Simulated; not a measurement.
# From PBE to G0W0: MoSi2N4/MoSi2N4 (MoSi2N4 type bilayer)

Wanted: the gap of MoSi2N4/MoSi2N4 (MoSi2N4 type bilayer) with a many-body correction, and the time that it takes.

Calculated with an electronic-structure code; PBE, then G0W0 on it, plane waves, PAW.

## (1) Starting point

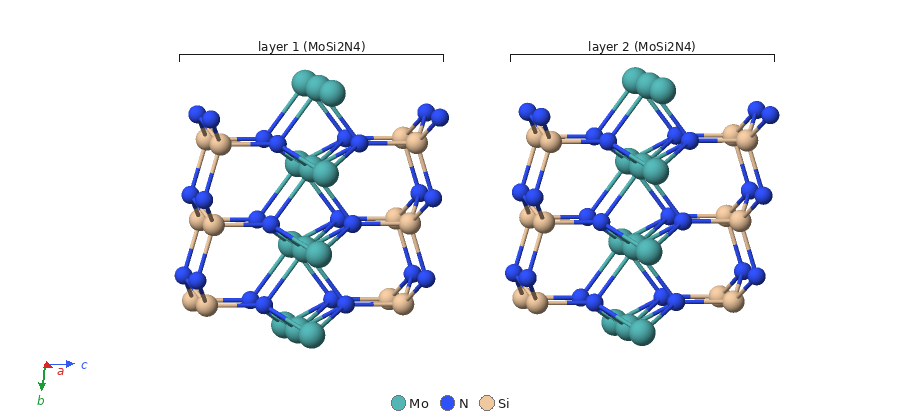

The cell as given, from the side, with the c axis across the page (molybdenum teal, nitrogen blue, silicon light orange). 2×3×1 cells are drawn. Bonds to atoms that aren't drawn are left out. Some periodic images of atoms are drawn too.

The cell holds 14 atoms: 2 Mo, 8 N and 4 Si. Cell: a = 2.910 Å, b = 2.910 Å, c = 61.400 Å, α = 90.0°, β = 90.0°, γ = 120.0°. Regions: layer 1 (MoSi2N4), 7 atoms (1 Mo, 4 N and 2 Si); layer 2 (MoSi2N4), 7 atoms (1 Mo, 4 N and 2 Si). Vacuum lies along c.

Structure file:

```cif
data_structure
_symmetry_space_group_name_H-M 'P 1'
_symmetry_Int_Tables_number 1
_cell_length_a 2.9100
_cell_length_b 2.9100
_cell_length_c 61.4000
_cell_angle_alpha 90.000
_cell_angle_beta 90.000
_cell_angle_gamma 120.000
_cell_volume 450.28
loop_
_atom_site_label
_atom_site_type_symbol
_atom_site_fract_x
_atom_site_fract_y
_atom_site_fract_z
_atom_site_occupancy
Mo1 Mo 0.00000 0.00000 0.41775 1
N2 N 0.33333 0.66667 0.43811 1
N3 N 0.33333 0.66667 0.39739 1
Si4 Si 0.33333 0.66667 0.46661 1
Si5 Si 0.33333 0.66667 0.36889 1
N6 N 0.66667 0.33333 0.47476 1
N7 N 0.66667 0.33333 0.36075 1
Mo8 Mo 0.00000 0.00000 0.58225 1
N9 N 0.33333 0.66667 0.60261 1
N10 N 0.33333 0.66667 0.56189 1
Si11 Si 0.33333 0.66667 0.63111 1
Si12 Si 0.33333 0.66667 0.53339 1
N13 N 0.66667 0.33333 0.63925 1
N14 N 0.66667 0.33333 0.52524 1
```

The start is a generated structure, not a measured one. At the settings of the band run the largest force is still 0.13 eV/Å. The Coulomb interaction is cut off across the vacuum.

## (2) Relaxation

The structure is relaxed first.

This step: DFT, PBE-D3(BJ), plane waves, PAW; PAW set soft_1.

input.yaml

```yaml
crystal:
  lattice:
    - [2.91, 0.0, 0.0]
    - [-1.455, 2.520133925, 0.0]
    - [0.0, 0.0, 61.4]
  atoms:
    - { symbol: Mo, position: [0.0, 0.0, 0.417752443] }
    - { symbol: "N", position: [0.3333333333, 0.6666666667, 0.4381107492] }
    - { symbol: "N", position: [0.3333333333, 0.6666666667, 0.3973941368] }
    - { symbol: Si, position: [0.3333333333, 0.6666666667, 0.4666123779] }
    - { symbol: Si, position: [0.3333333333, 0.6666666667, 0.3688925081] }
    - { symbol: "N", position: [0.6666666667, 0.3333333333, 0.4747557003] }
    - { symbol: "N", position: [0.6666666667, 0.3333333333, 0.3607491857] }
    - { symbol: Mo, position: [0.0, 0.0, 0.582247557] }
    - { symbol: "N", position: [0.3333333333, 0.6666666667, 0.6026058632] }
    - { symbol: "N", position: [0.3333333333, 0.6666666667, 0.5618892508] }
    - { symbol: Si, position: [0.3333333333, 0.6666666667, 0.6311074919] }
    - { symbol: Si, position: [0.3333333333, 0.6666666667, 0.5333876221] }
    - { symbol: "N", position: [0.6666666667, 0.3333333333, 0.6392508143] }
    - { symbol: "N", position: [0.6666666667, 0.3333333333, 0.5252442997] }
  periodic: [true, true, false]
kpoints:
  mp_grid: { grid: [9, 9, 1] }
hamiltonian:
  xc: pbe
  dispersion: d3bj
  pseudopotentials: { kind: paw, paw: { folder: soft_1 } }
scf:
  occupations: { method: fermi_dirac, width: 0.02 }
relax:
  f_tol: 0.01
  max_steps: 100
  cell: {}
output:
  write_density: true
  write_potential: true
  elf: true
  volumetric_format: npy
```

On the command line:

```bash
$ dft run input.yaml --threads 8 --pin off --max-ram 17510MiB --backend cpu --events-out ev --progress --plain --runs-dir out
```

Numbers of over 12 decimals in the logs are rounded to 6 here.

The program printed:

```text
Engine: dft, aarch64-unknown-linux-gnu
Pseudopotentials: kind: paw
Pseudopotential: Mo, paw, valence charge 14, recommended cutoff 420 eV (normal), soft_1/Mo.paw
Pseudopotential: N, paw, valence charge 5, recommended cutoff 420 eV (normal), soft_1/N.paw
Pseudopotential: Si, paw, valence charge 4, recommended cutoff 420 eV (normal), soft_1/Si.paw
Functional definition: PBE
  parameter kappa = 0.804
  parameter beta = 0.066725
  exchange = pbe_x(kappa = kappa, mu = beta*pi^2/3)
  correlation = pbe_c(beta = beta)
Crystal: 14 atoms, lattice volume = 450.282 Å³
Basis set: ecut = 420 eV, 8761 PW (Γ), exchange–correlation on 40×40×864 points (8 copies of the dense FFT grid, shifted against one another)
Bands: 56, of which v1, the nominal top of the filled ones, is band 42 counted from 1 (41 counted from 0)
Symmetry: 12 space group operations
Space group: P-6m2 (ITA 187), of the structure as read, at distance tolerance 7.7e-5 Å
k-points: 12 of 81 (time reversal used)
Non-local potential: Mo, projectors of the file, l = 0: 3, l = 1: 2, l = 2: 2, l = 3: 1
Non-local potential: N, projectors of the file, l = 0: 2, l = 1: 2, l = 2: 1
Non-local potential: Si, projectors of the file, l = 0: 2, l = 1: 2, l = 2: 1
PAW form: soft (Blöchl's): semilocal exchange-correlation on the pseudo side does not see the compensation charge
PAW one-centre angular grid: Mo, 590 points (default); XC on 64 Gauss nodes
PAW one-centre angular grid: N, 110 points (default); XC on 64 Gauss nodes
PAW one-centre angular grid: Si, 110 points (default); XC on 64 Gauss nodes
Initial density: superposition of atomic densities (neutral atoms: chi_scale 0, normalization atom)
Initial wavefunctions: pseudopotential atomic-orbital guess
Functional: x = pbe(κ = 0.804, μ = 0.219515), c = pbe(β = 0.066725)
SCF iter   1: F=—  HF=-15563.510789 eV  |F-HF|=—  |Δ(HF+E_count)|=         —  Δρ=1.17e-1  dr2=7.36e1  ethr=3.10e-3  ⟨swp⟩=14.0  Hψ=5319  notcnv=0  defer=10
preconditioner: auto → Resta (q_TF=auto, 2.062 Å⁻¹)  ε∞=2.1  [insulator: Δε(μ)=1.901 eV  Ē_g=13.568 eV  σ=0.020 eV  W_gap=1.00  n_scr=40 (ndim 8)  ℏωp=14.4 eV  f_vac=0.661  D(μ)=0.00/eV (n_scr^D=0)  ε∞_Penn≈2.1  vacuum switching on, ρ_ref=1.3e-2 e/Å³]
SCF iter   2: F=—  HF=-15549.099362 eV  |F-HF|=—  |Δ(HF+E_count)|=    1.44e1  Δρ=7.22e-2  dr2=3.63e1  ethr=3.10e-3  ⟨swp⟩=6.4  Hψ=2568  notcnv=0  defer=80
SCF iter   3: F=—  HF=-15544.618109 eV  |F-HF|=—  |Δ(HF+E_count)|=    4.48e0  Δρ=2.59e-2  dr2=3.50e0  ethr=3.10e-3  ⟨swp⟩=5.1  Hψ=1825  notcnv=0  defer=87
SCF iter   4: F=—  HF=-15544.019223 eV  |F-HF|=—  |Δ(HF+E_count)|=   5.99e-1  Δρ=1.15e-2  dr2=3.61e-1  ethr=3.10e-3  ⟨swp⟩=2.7  Hψ=1092  notcnv=0  defer=88
SCF iter   5: F=—  HF=-15544.063032 eV  |F-HF|=—  |Δ(HF+E_count)|=   4.38e-2  Δρ=5.17e-3  dr2=1.67e-1  ethr=4.30e-4  ⟨swp⟩=3.3  Hψ=1440  notcnv=0  defer=88
SCF iter   6: F=—  HF=-15544.036173 eV  |F-HF|=—  |Δ(HF+E_count)|=   2.69e-2  Δρ=2.03e-3  dr2=2.69e-2  ethr=1.99e-4  ⟨swp⟩=2.8  Hψ=1197  notcnv=0  defer=88
SCF iter   7: F=—  HF=-15544.039682 eV  |F-HF|=—  |Δ(HF+E_count)|=   3.51e-3  Δρ=1.36e-3  dr2=4.32e-2  ethr=3.20e-5  ⟨swp⟩=4.4  Hψ=1543  notcnv=0  defer=88
SCF iter   8: F=—  HF=-15544.034891 eV  |F-HF|=—  |Δ(HF+E_count)|=   4.79e-3  Δρ=2.99e-4  dr2=5.17e-4  ethr=3.20e-5  ⟨swp⟩=3.8  Hψ=981  notcnv=0  defer=88
SCF iter   9: F=—  HF=-15544.035147 eV  |F-HF|=—  |Δ(HF+E_count)|=   2.56e-4  Δρ=2.31e-4  dr2=3.45e-4  ethr=6.15e-7  ⟨swp⟩=3.4  Hψ=1490  notcnv=0  defer=88
SCF iter  10: F=—  HF=-15544.035098 eV  |F-HF|=—  |Δ(HF+E_count)|=   4.90e-5  Δρ=9.71e-5  dr2=7.55e-5  ethr=4.11e-7  ⟨swp⟩=3.0  Hψ=1074  notcnv=0  defer=88
SCF iter  11: F=—  HF=-15544.035160 eV  |F-HF|=—  |Δ(HF+E_count)|=   6.20e-5  Δρ=4.36e-5  dr2=8.53e-6  ethr=8.99e-8  ⟨swp⟩=3.5  Hψ=1290  notcnv=0  defer=88
SCF iter  12: F=—  HF=-15544.035159 eV  |F-HF|=—  |Δ(HF+E_count)|=   8.43e-7  Δρ=1.48e-5  dr2=1.13e-6  ethr=1.01e-8  ⟨swp⟩=3.2  Hψ=1404  notcnv=0  defer=88
SCF iter  13: F=-15544.035159 eV  HF=-15544.035159 eV  |F-HF|=2.27e-8  |Δ(HF+E_count)|=   8.11e-8  Δρ=3.68e-6  dr2=4.96e-8  ethr=1.19e-10  ⟨swp⟩=14.5  Hψ=7838  notcnv=0
SCF 1 converged in 13 iterations: F = -15544.035159 eV  dr2 = 4.96e-8
  greatest PAW one-centre occupation: 0.999 electrons in one spin orbital (limit 2), on the Mo atom at site 0 (counted from 0), in its partial waves of l = 0
relax step   1: F+E_penalty+E_count = -15544.03515926 eV  Δ(F+E_penalty+E_count) = +0.000e0 eV  max|allowed force component| = 3.681e-1 eV/Å  Δτ_max = 0.0000 Å  P = -9.003 N/m  Ω = 450.282 Å³  fix = [c, alpha, beta]  reactions: c +0.000 N/m  (13 SCF iters, dr2 threshold 1.00e-7 eV, accepted)
[...]
relax step   2: F+E_penalty+E_count = -15544.08664588 eV  Δ(F+E_penalty+E_count) = -5.149e-2 eV  max|allowed force component| = 2.360e-1 eV/Å  Δτ_max = 0.1946 Å  P = -1.999 N/m  Ω = 446.767 Å³  energy of the carried Pulay correction = +1.858e-3 eV  fix = [c, alpha, beta]  reactions: c +0.000 N/m  (10 SCF iters, dr2 threshold 1.40e-6 eV, accepted)
[...]
relax step   3: F+E_penalty+E_count = -15544.09282307 eV  Δ(F+E_penalty+E_count) = -6.177e-3 eV  max|allowed force component| = 7.730e-2 eV/Å  Δτ_max = 0.0257 Å  P = -0.352 N/m  Ω = 445.341 Å³  energy of the carried Pulay correction = +2.616e-3 eV  fix = [c, alpha, beta]  reactions: c +0.000 N/m  (7 SCF iters, dr2 threshold 1.40e-6 eV, accepted)
[...]
relax step   4: F+E_penalty+E_count = -15544.09176920 eV  Δ(F+E_penalty+E_count) = +1.054e-3 eV  max|allowed force component| = 1.681e-1 eV/Å  Δτ_max = 0.0237 Å  P = -0.472 N/m  Ω = 445.413 Å³  energy of the carried Pulay correction = +2.577e-3 eV  fix = [c, alpha, beta]  (8 SCF iters, dr2 threshold 3.73e-7 eV, rejected (line search))
[...]
relax step   5: F+E_penalty+E_count = -15544.09357116 eV  Δ(F+E_penalty+E_count) = -7.481e-4 eV  max|allowed force component| = 3.850e-3 eV/Å  Δτ_max = 0.0115 Å  P = -0.008 N/m  Ω = 445.075 Å³  energy of the carried Pulay correction = +2.758e-3 eV  fix = [c, alpha, beta]  reactions: c +0.000 N/m  (12 SCF iters, accepted)
[...]
relax step   6: F+E_penalty+E_count = -15544.09373690 eV  Δ(F+E_penalty+E_count) = -1.657e-4 eV  max|allowed force component| = 9.857e-3 eV/Å  Δτ_max = 0.0119 Å  P = +0.035 N/m  Ω = 445.041 Å³  energy of the carried Pulay correction = +2.776e-3 eV  fix = [c, alpha, beta]  reactions: c +0.000 N/m  (11 SCF iters, accepted)
[...]
relax step   7: F+E_penalty+E_count = -15544.09119576 eV  Δ(F+E_penalty+E_count) = +2.541e-3 eV  max|allowed force component| = 9.907e-3 eV/Å  Δτ_max = 0.0000 Å  P = -0.044 N/m  Ω = 445.041 Å³  fix = [c, alpha, beta]  reactions: c +0.000 N/m  stress off target by 4.39e-2 N/m on what of the cell is left free  SCF on the basis re-selected at this cell (its energy is not comparable with the rows above)  (8 SCF iters)
basis re-selected at this cell: Δ(F+E_penalty+E_count) = +2.541e-3 eV, ΔP = -0.079 N/m vs the last step (what re-selecting the basis moved, of the pressure what is left beyond the Pulay correction that the steps carried, after the strain that the cell walked since its last selection, with what the two solves' SCF thresholds leave and, on support functions, any second-order correction that the steps lacked; it is no m [...]
WARN: The output density's exchange-correlation potential varies sharply where the density is thin. Do not read a vacuum level from v_tot or v_xc, or from such a field of the output density. On a cell that repeats whose density bears no net charge and no dipole along the vacuum's axis use v_es (v_loc + v_h of the components); under efield.dipole_correction with no amplitude use v_es + v_field, which holds any externa [...]
SCF converged after 8 iterations
Free energy (F): -15544.091196 eV
Harris-Foulkes:  -15544.091196 eV  (|F-HF|=2.35e-10)
Internal energy: -15544.091196 eV  (E = F + TS)
E sigma→0 (E₀):  -15544.091196 eV
Fermi energy:    -4.485488 eV
--- Per-component energies (eV) ---
  E_band       = -1629.436835
  E_kinetic    = 2075.197916
  E_local      = -784004.003184  (includes V_loc(G=0)·N_el)
  E_nonlocal   = 656.476216
  E_hartree    = 390688.674863
  E_xc         = -1064.054045
  E_vxc        = -1246.990472  (∫ρ·V_xc dr)
  E_paw        = -9494.508364  (= ΣΔE_a)
  E_vpaw       = -487.474398  (= ΣTr[D̂ρ^β])
  E_aug_tail   = 0.007240  (compensation charges beyond the density's cutoff)
  E_ewald      = 385602.024257
  E_disp       = -3.906096  (pairwise vdW)
  E_smearing   = -0.000000  (= −TS)
  E_closure    = -0.000000  (closes the sum)
  Σ components = -15544.091196   (vs F -15544.091196, Δ=0.00e0)
--- Forces (eV/Å), atoms counted from 1 ---
  atom   1  Mo     0.00000000    -0.00000000     0.00172504
  atom   2  N     -0.00000000    -0.00000000    -0.00811976
  atom   3  N      0.00000000    -0.00000000     0.00990663
  atom   4  Si     0.00000000    -0.00000000     0.00414953
  atom   5  Si     0.00000000    -0.00000000    -0.00445919
  atom   6  N      0.00000000     0.00000000    -0.00028031
  atom   7  N     -0.00000000     0.00000000    -0.00009191
  atom   8  Mo    -0.00000000    -0.00000000    -0.00172504
  atom   9  N      0.00000000    -0.00000000    -0.00990663
  atom  10  N      0.00000000    -0.00000000     0.00811976
  atom  11  Si     0.00000000    -0.00000000     0.00445919
  atom  12  Si     0.00000000    -0.00000000    -0.00414953
  atom  13  N      0.00000000     0.00000000     0.00009191
  atom  14  N      0.00000000     0.00000000     0.00028031
  max |Σ_I F_I| component: 7.03e-16 eV/Å
--- 2D stress c σ (N/m, compression-positive) ---
       -0.043906       0.000000       0.000000
        0.000000      -0.043906       0.000000
        0.000000       0.000000       0.000000
  P = ½ c Tr σ = -0.0439 N/m
--- Band table (eV; the first three rows and the last of 12) ---
  k-point 0: bands = [... 38 lower, -7.8420, -7.5479, -5.4105, -5.3481, -2.5639, -2.5639, -2.5636, -2.5636, ... 10 higher]
  k-point 1: bands = [... 38 lower, -7.5777, -7.4202, -5.6466, -5.6190, -2.7593, -2.6998, -2.6049, -2.6046, ... 10 higher]
  k-point 2: bands = [... 38 lower, -7.7140, -7.5300, -6.3496, -6.3407, -2.6739, -2.6558, -2.6552, -2.6082, ... 10 higher]
  k-point 11: bands = [... 38 lower, -7.6625, -7.4936, -5.7117, -5.6883, -3.5961, -3.5960, -1.3032, -1.2688, ... 10 higher]
  ° read free of the cell's end (the report's vacuum.weakly_bound_levels)
--- Relaxed structure (6 steps of the walk, 5 accepted, 1 SCFs on fresh bases) ---
  F+E_penalty+E_count = -15544.09119576 eV   max|allowed force component| = 9.907e-3 eV/Å   (the final SCF, on the basis selected at the relaxed cell)
  cell:  # Å, volume = 445.0412 Å³
    - [2.893014, 0, 0.0]
    - [-1.446507, 2.505424, 0.0]
    - [0.0, 0.0, 61.4]
  atoms:
    - { symbol: Mo, position: [-4.7580986768957165e-17, -5.286776307823466e-17, 0.415583] }
    - { symbol: N, position: [0.333333, 0.666667, 0.435831] }
    - { symbol: N, position: [0.333333, 0.666667, 0.395329] }
    - { symbol: Si, position: [0.333333, 0.666667, 0.464155] }
    - { symbol: Si, position: [0.333333, 0.666667, 0.366995] }
    - { symbol: N, position: [0.666667, 0.333333, 0.472448] }
    - { symbol: N, position: [0.666667, 0.333333, 0.358672] }
    - { symbol: Mo, position: [-4.7580986768957165e-17, -5.286776307823466e-17, 0.584417] }
    - { symbol: N, position: [0.333333, 0.666667, 0.604671] }
    - { symbol: N, position: [0.333333, 0.666667, 0.564169] }
    - { symbol: Si, position: [0.333333, 0.666667, 0.633005] }
    - { symbol: Si, position: [0.333333, 0.666667, 0.535845] }
    - { symbol: N, position: [0.666667, 0.333333, 0.641328] }
    - { symbol: N, position: [0.666667, 0.333333, 0.527552] }
```

Elapsed: 35 s, on 8 threads of Arm Neoverse V2, shared host; peak memory 1.4 GiB; 4.5 min of CPU time.

Relaxation path:

```csv
step,energy less that of the first step (eV),largest force component (eV/Å),volume (Å³)
1,0.0000,0.3681,450.28
2,-0.0515,0.2360,446.77
3,-0.0577,0.0773,445.34
4,-0.0566,0.1681,445.41
5,-0.0584,0.0039,445.07
6,-0.0586,0.0099,445.04
7*,-0.0560,0.0099,445.04
```

Relaxation steps marked * repeat the geometry before them on a plane-wave basis chosen anew for their cell, so energy and pressure can jump there. Relaxation step 4 was tried and not accepted.

Forces are held to the 12 operations that the run works with; a distortion that breaks them can't arise in this run.

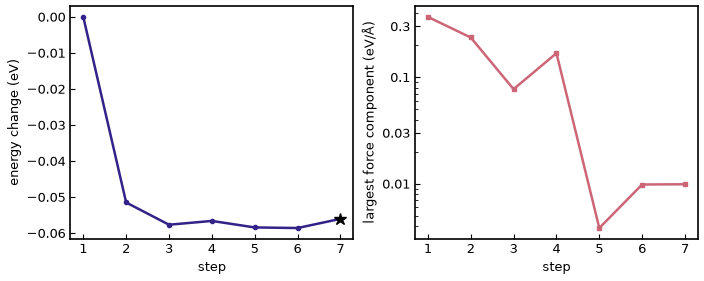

Energy and largest force along the relaxation. Stars mark steps on a basis chosen anew.

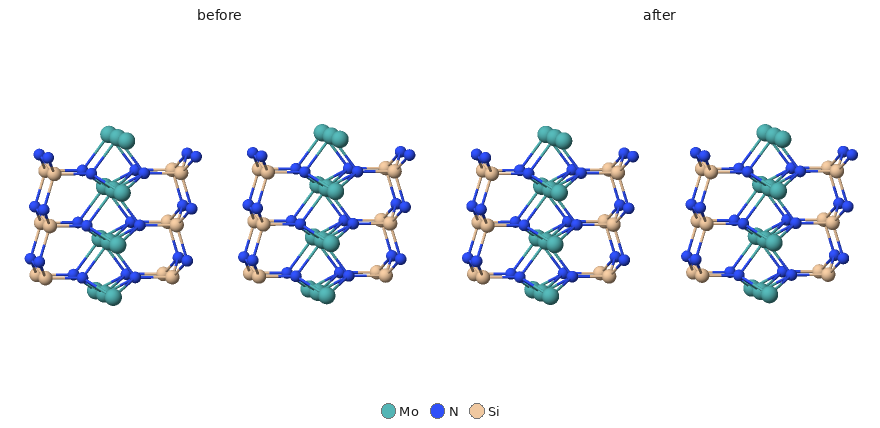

Before and after, at one scale. Bonds to atoms that aren't drawn are left out.

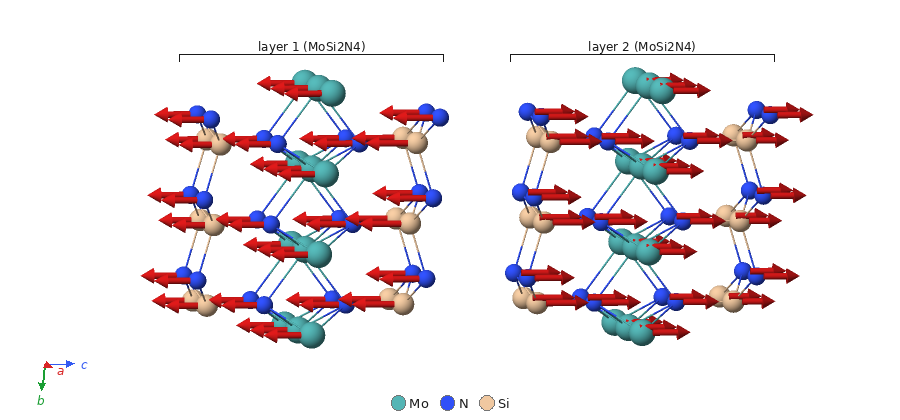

Displacements in the relaxation, exaggerated, measured against the changing cell; the longest in the cell stands for 0.15 Å. Bonds to atoms that aren't drawn are left out. 2×3×1 cells are drawn. Some periodic images of atoms are drawn too.

```csv
cell as run,before,after,change
a (Å),2.910,2.893,-0.6 %
b (Å),2.910,2.893,-0.6 %
```

The atoms that moved most (Å, along periodic axes as changes of fractional coordinates times the final cell, across vacuum about the mean position):

```csv
atom,dx,dy,dz,length
Si12,0.000,0.000,0.151,0.151
Si4,0.000,0.000,-0.151,0.151
N14,0.000,0.000,0.142,0.142
N6,0.000,0.000,-0.142,0.142
N10,0.000,0.000,0.140,0.140
N2,0.000,0.000,-0.140,0.140
Mo8,0.000,0.000,0.133,0.133
Mo1,0.000,0.000,-0.133,0.133
```

Final coordinates:

```xyz
14
Lattice="2.8930 0.0000 0.0000 -1.4465 2.5054 0.0000 0.0000 0.0000 61.4000" Properties=species:S:1:pos:R:3
Mo    0.0000    0.0000   25.5168
N     0.0000    1.6703   26.7600
N     0.0000    1.6703   24.2732
Si    0.0000    1.6703   28.4991
Si    0.0000    1.6703   22.5335
N     1.4465    0.8351   29.0083
N     1.4465    0.8351   22.0224
Mo    0.0000    0.0000   35.8832
N     0.0000    1.6703   37.1268
N     0.0000    1.6703   34.6400
Si    0.0000    1.6703   38.8665
Si    0.0000    1.6703   32.9009
N     1.4465    0.8351   39.3776
N     1.4465    0.8351   32.3917
```

The program's warnings for this run: xc potential rough in thin density.

(Part 1 of 3 ends here.)

[Paths, hosts, dates, memory and timing lines, banners, echoed tables and standing remarks are left out of the program output.]

[Logs are printed without paths, hosts, clocks, repeated set-up lines and the standing remarks that a program may print on its own settings, such as how far it seeks lower states.]

[Runs of the session that timed out or met a known fault of the program may be left out.]

[Cells called generated may have been cut or substituted from an entry of the Crystallography Open Database or the Materials Project.]

[Hosts, paths, dates, database ids (printed as entryN), source tags and the programs' standing remarks are cut or masked in the printed files.]
